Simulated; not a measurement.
**Hg: single-point calculation**

The run: single-point calculation of Hg (Im-3m, 1 atom in the cell). Method and program: DFT, PBE, PAW with the program's default frozen-core files, scalar-relativistic, no spin polarisation.

Its volume is 0.88 times that of the source entry. It belongs to a series of runs on one base structure; here: volume scaled by 0.877, to set the pressure. Figures and captions count atoms from 1; the log counts them from 0 in places.

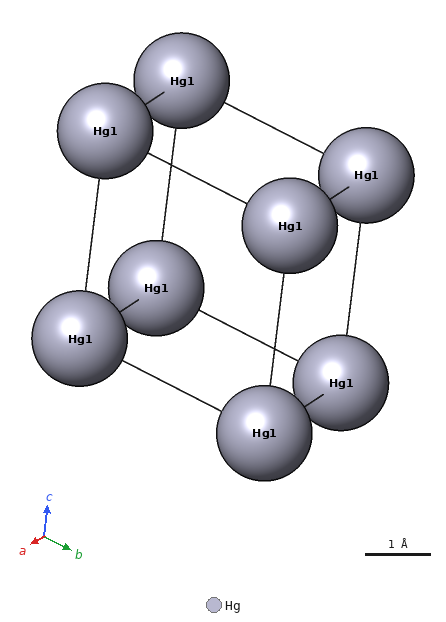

Fig. 1: The structure as given in the input (spheres-only view of the cell of the calculation, seen slightly off an axis; atoms are numbered from 1 in the order of the input). An atom can appear more than once, as a periodic image.

Summary:

```csv
quantity,value
outcome,converged
space group (tolerance 0.01 Å),Im-3m (229)
electrons treated,20
free energy,−13813.4368 eV
Fermi energy,13.035 eV
pressure,2.14 GPa
largest force (length of the vector),under 0.001 eV/Å
hardware,"1 thread of Arm Neoverse N1, 24 GiB of memory available, shared host"
wall time,3.3 s
peak memory,0.3 GiB
```

Remarks:

Spin–orbit coupling is left out, which matters for Hg.

Input:
```yaml
crystal:
  lattice:
    - [-1.8634328603, 1.8634328603, 1.8634328603]
    - [1.8634328603, -1.8634328603, 1.8634328603]
    - [1.8634328603, 1.8634328603, -1.8634328603]
  atoms:
    - { symbol: Hg, position: [0.0, 0.0, 0.0] }
kpoints:
  mp_grid: { grid: [15, 15, 15] }
scf:
  occupations: { method: fermi_dirac, width: 0.08 }
hamiltonian:
  xc: pbe
  pseudopotentials: { kind: paw }
output:
  forces: true
  stress: true
  eigenvalues: true
```

Launch command:
```bash
dft run input.yaml --threads 1 --pin off --max-ram 3584MiB --backend cpu --events-out ev --progress --plain --runs-dir out
```

The program's output:
```
Engine: dft, aarch64-unknown-linux-gnu
Pseudopotentials: kind: paw
Pseudopotential: Hg, paw, valence charge 20, recommended cutoff 420 eV (normal), Hg.paw
Functional definition: PBE
  parameter kappa = 0.804
  parameter beta = 0.06672455060314922
  exchange = pbe_x(kappa = kappa, mu = beta*pi^2/3)
  correlation = pbe_c(beta = beta)
Crystal: 1 atoms, lattice volume = 25.882 Å³
Basis set: ecut = 420 eV, 531 PW (Γ), exchange–correlation on 48×48×48 points (8 copies of the dense FFT grid, shifted against one another)
Bands: 14, of which v1, the nominal top of the filled ones, is band 10 counted from 1 (9 counted from 0)
Symmetry: 48 space group operations
Space group: Im-3m (ITA 229), of the structure as read, at distance tolerance 3.0e-5 Å
k-points: 120 of 3375
Non-local potential: Hg, projectors of the file, l = 0: 3, l = 1: 2, l = 2: 2, l = 3: 1
PAW form: soft (Blöchl's): semilocal exchange-correlation on the pseudo side does not see the compensation charge
PAW one-centre angular grid: Hg, 590 points (default); XC on 64 Gauss nodes
Initial density: superposition of atomic densities (neutral atoms: chi_scale 0, normalization atom), corrected by the library's trained network
Initial wavefunctions: pseudopotential atomic-orbital guess
Functional: x = pbe(κ = 0.804, μ = 0.2195149727645171), c = pbe(β = 0.06672455060314922)
SCF iter   1: F=—  HF=-13813.436379 eV  |F-HF|=—  |Δ(HF+E_count)|=         —  Δρ=1.15e-3  dr2=2.88e-4  ethr=1.77e-3  ⟨swp⟩=5.3  Hψ=8587  notcnv=0
preconditioner: auto → Kerker (q_TF=auto, 2.614 Å⁻¹)  [metal: Δε(μ)=0.009 eV  Ē_g=14.490 eV  σ=0.080 eV  W_gap=0.03  n_scr=12 (ndim 8)  ℏωp=25.3 eV  f_vac=0.000  D(μ)=0.35/eV (n_scr^D=0)]
SCF iter   2: F=—  HF=-13813.436751 eV  |F-HF|=—  |Δ(HF+E_count)|=   3.72e-4  Δρ=7.41e-4  dr2=1.39e-4  ethr=1.44e-6  ⟨swp⟩=2.1  Hψ=3420  notcnv=0
SCF iter   3: F=—  HF=-13813.436766 eV  |F-HF|=—  |Δ(HF+E_count)|=   1.55e-5  Δρ=1.91e-4  dr2=5.77e-6  ethr=6.96e-7  ⟨swp⟩=2.1  Hψ=2377  notcnv=0
SCF iter   4: F=—  HF=-13813.436762 eV  |F-HF|=—  |Δ(HF+E_count)|=   3.64e-6  Δρ=7.21e-5  dr2=1.69e-6  ethr=2.88e-8  ⟨swp⟩=2.0  Hψ=2747  notcnv=0
iter 5 did not close the SCF: its close was put off for the readings that it lacked (scf_convergence_deferred on its scf_iter line)
SCF iter   5: F=-13813.436763 eV  HF=-13813.436763 eV  |F-HF|=4.58e-8  |Δ(HF+E_count)|=   1.08e-7  Δρ=1.57e-5  dr2=6.03e-8  ethr=8.45e-9  ⟨swp⟩=2.1  Hψ=2386  notcnv=0
SCF iter   6: F=-13813.436763 eV  HF=-13813.436763 eV  |F-HF|=1.45e-9  |Δ(HF+E_count)|=   5.95e-8  Δρ=3.03e-6  dr2=1.74e-9  ethr=3.01e-10  ⟨swp⟩=2.0  Hψ=5709  notcnv=0
SCF 1 converged in 6 iterations: F = -13813.436763 eV  dr2 = 1.74e-9
  greatest PAW one-centre occupation: 1.000 electrons in one spin orbital (limit 2), on the Hg atom at site 0 (counted from 0), in its partial waves of l = 0
```

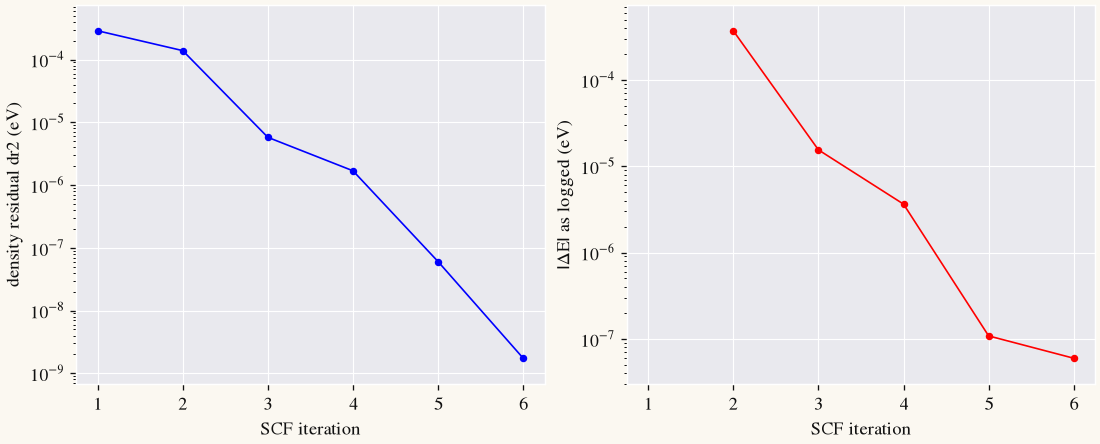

Fig. 2: Convergence of the self-consistent field: density residual dr2 and size of the energy change against the SCF iteration. The residual falls at every step.

```
SCF converged after 6 iterations
Free energy (F): -13813.436763 eV
Harris-Foulkes:  -13813.436763 eV  (|F-HF|=1.45e-9)
Internal energy: -13813.429973 eV  (E = F + TS)
E sigma→0 (E₀):  -13813.433368 eV
Entropy (-TS):   -0.006790 eV (-6.790 meV/atom)
Fermi energy:    13.034759 eV
--- Per-component energies (eV) ---
  E_band       = -416.608463
  E_kinetic    = 604.854667
  E_local      = -2637.423762  (includes V_loc(G=0)·N_el)
  E_nonlocal   = 72.513847
  E_hartree    = 1124.792987
  E_xc         = -220.672575
  E_vxc        = -262.549690  (∫ρ·V_xc dr)
  E_paw        = -9945.284673  (= ΣΔE_a)
  E_vpaw       = -443.591913  (= ΣTr[D̂ρ^β])
  E_aug_tail   = 0.000945  (compensation charges beyond the density's cutoff)
  E_ewald      = -2812.211408
  E_smearing   = -0.006790  (= −TS)
  E_closure    = -0.000000  (closes the sum)
  Σ components = -13813.436763   (vs F -13813.436763, Δ=0.00e0)
--- Forces (eV/Å), atoms counted from 1 ---
  atom   1  Hg    -0.00000000     0.00000000     0.00000000
  max |Σ_I F_I| component: 5.55e-32 eV/Å
--- Stress (GPa, compression-positive) ---
        2.143057      -0.000000       0.000000
        0.000000       2.143057       0.000000
       -0.000000      -0.000000       2.143057
  P = ⅓ Tr σ = 2.1431 GPa (21.431 kbar)
--- Band table (eV; the first three rows and the last of 120) ---
  k-point 0: bands = ["-101.4491", "-49.8835", "-49.8835", "-49.8835", "4.7808", "6.2648", "6.2648", "6.2648", "7.0145", "7.0145", "27.3710", "27.3710", "27.3710", "28.1199"]
  k-point 1: bands = ["-101.4490", "-49.8846", "-49.8840", "-49.8835", "4.8920", "6.2478", "6.2730", "6.3133", "6.9963", "7.0152", "26.5621", "27.1932", "27.3994", "27.5182"]
  k-point 2: bands = ["-101.4490", "-49.8877", "-49.8852", "-49.8834", "5.2031", "6.2001", "6.3124", "6.4531", "6.9539", "7.0175", "24.2200", "26.2793", "26.6147", "27.2661"]
  k-point 119: bands = ["-101.4477", "-49.9038", "-49.9037", "-49.9037", "5.7014", "5.7104", "7.4011", "7.4011", "7.4142", "15.0789", "16.9642", "16.9642", "17.3040", "22.7825"]
```
